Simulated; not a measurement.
# What a change does: single-point calculation on C4H8O

System: C4H8O, SMILES CC(C)C=O.
Method of run 1: RKS SPW92 (LDA)/def2-TZVPP.

The geometry comes from this level: PBE0-D4/def2-TZVP. Text and figures count atoms from 1; the logs count them from 0 in places.

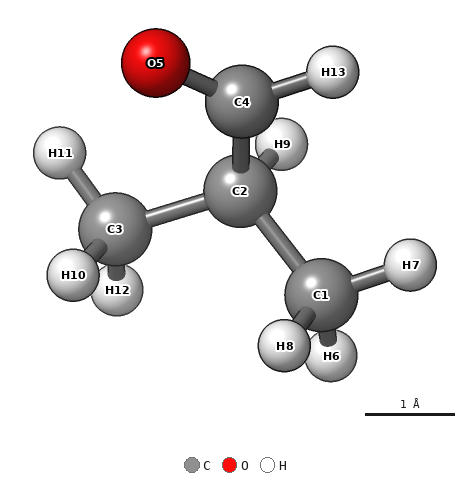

Fig. 1: The structure as given in the input (ball-and-stick view, seen at an oblique angle; atoms are numbered from 1 in the order of the input). Bond lengths as drawn: C–C 1.51 to 1.53 Å, C–H 1.09 to 1.11 Å and C–O 1.20 Å.

### Input, run 1
```yaml
crystal:
  periodic: [false, false, false]
  atoms:
    - {symbol: C, position_ang: [-1.380425, -0.062455, 0.179577]}
    - {symbol: C, position_ang: [0.127428, -0.303160, 0.218485]}
    - {symbol: C, position_ang: [0.760604, -0.329273, -1.157673]}
    - {symbol: C, position_ang: [0.764770, 0.716348, 1.123716]}
    - {symbol: O, position_ang: [1.674383, 1.439187, 0.824491]}
    - {symbol: H, position_ang: [-1.881046, -0.864215, -0.366198]}
    - {symbol: H, position_ang: [-1.809645, -0.021973, 1.184056]}
    - {symbol: H, position_ang: [-1.607922, 0.880605, -0.324339]}
    - {symbol: H, position_ang: [0.293323, -1.267379, 0.723524]}
    - {symbol: H, position_ang: [0.609644, 0.624375, -1.668340]}
    - {symbol: H, position_ang: [1.836438, -0.497717, -1.095226]}
    - {symbol: H, position_ang: [0.318321, -1.118692, -1.768923]}
    - {symbol: H, position_ang: [0.314627, 0.769649, 2.141650]}
basis:
  gaussian: {orbitals: def2-TZVPP}
hamiltonian: {xc: lda}
output: {orbitals: {seedname: orbitals}}
```

Command:
```bash
dft run in.yaml --threads 4 --pin off --events-out ev --progress --plain --max-ram 10444MiB
```

Hardware: 4 threads of Intel Xeon @ 2.90GHz, 54 GiB of memory available, shared host.

### Output (run 1)
```
Functional definition: SPW92
  exchange = slater_x
  correlation = pw_c
1343 factors; their error is unknown
mean field evaluation 1: about -6255.5202 eV, gradient 8.8e1 eV
mean field evaluation 2: about -6222.8887 eV, gradient 1.4e2 eV
mean field evaluation 4: about -6271.7894 eV, gradient 2.4e1 eV
mean field evaluation 8: about -6272.8130 eV, gradient 3.2e-1 eV
mean field evaluation 16: about -6272.7785 eV, gradient 3.6e-4 eV
mean field -6272.77848631 eV, -230.5203575298 hartree, gradient 5.0e-5 eV, S^2 0.000000; 0 other end points of the search recorded, 0 dependent functions left out
reference -6272.77852621 eV, -230.5203589964 hartree; 20, 20 occupied and 247, 247 virtual orbitals, 1343 factors
Total energy: -6272.77852621 eV, -230.5203589964 hartree
```

Run 2 used a changed input.

### The two runs side by side

```tsv
quantity	run 1	run 2
outcome	converged	converged
total energy (hartree)	−230.520359	−232.073240
HOMO (eV)	−5.91	−11.29
LUMO (eV)	−2.10	3.32
basis functions	267	267
wall time (shared host)	1.2 s	1.7 min
```

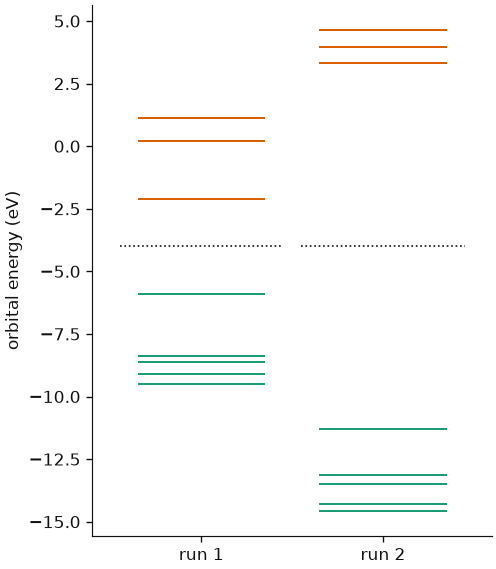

Fig. 2: The five highest filled and three lowest empty orbital energies of the two runs; the dotted lines part filled from empty levels. The HOMO–LUMO gap is 3.81 eV in run 1 and 14.61 eV in run 2.

What was changed in the input?

The change (lines with − go, lines with + come):
```diff
-hamiltonian: {xc: lda}
+correlation: {method: ccsd_t}
```

The total energies belong to different methods, so their difference says nothing on which is more stable or more accurate. The HOMO goes from −5.91 to −11.29 eV. The LUMO goes from −2.10 to 3.32 eV.

### Output (run 2)
```
Functional definition: HF
  exchange = exact_x
  correlation = 0
1575 factors; integrals over basis functions are off by at most 1.0e-3 eV
mean field evaluation 1: about -6283.1975 eV, gradient 4.3e1 eV
mean field evaluation 2: about -6283.4311 eV, gradient 4.4e1 eV
mean field evaluation 4: about -6287.8830 eV, gradient 5.8e0 eV
mean field evaluation 8: about -6287.9879 eV, gradient 4.8e-1 eV
mean field evaluation 16: about -6287.9897 eV, gradient 1.9e-6 eV
mean field -6287.98965059 eV, -231.0793575069 hartree, gradient 1.9e-6 eV, S^2 0.000000; 0 other end points of the search recorded, 0 dependent functions left out
5 core orbitals not correlated: weight in the atoms' cores, before any rotation towards them, 1.000 or more for the frozen orbitals, at most 0.000 for the correlated occupied ones
reference -6287.98965059 eV, -231.0793575069 hartree; 15, 15 occupied and 247, 247 virtual orbitals, 1575 factors
second order -24.88431324 eV of doubles, -0.00000000 eV of singles
cycle   1  -25.22317127 eV  change   -3.4e-1 eV  update   1.1e-1
cycle   2  -25.83406702 eV  change   -6.1e-1 eV  update   3.4e-2
cycle   3  -25.99147826 eV  change   -1.6e-1 eV  update   1.8e-2
cycle   4  -25.98213708 eV  change    9.3e-3 eV  update   4.3e-3
cycle   5  -25.98181252 eV  change    3.2e-4 eV  update   1.9e-3
cycle   6  -25.98242752 eV  change   -6.1e-4 eV  update   6.0e-4
cycle   7  -25.98218363 eV  change    2.4e-4 eV  update   2.3e-4
cycle   8  -25.98214718 eV  change    3.6e-5 eV  update   7.7e-5
cycle   9  -25.98216530 eV  change   -1.8e-5 eV  update   3.4e-5
perturbative correction -1.06275932 eV, -0.0390556845 hartree
Total energy: -6315.03457521 eV, -232.0732401550 hartree
```
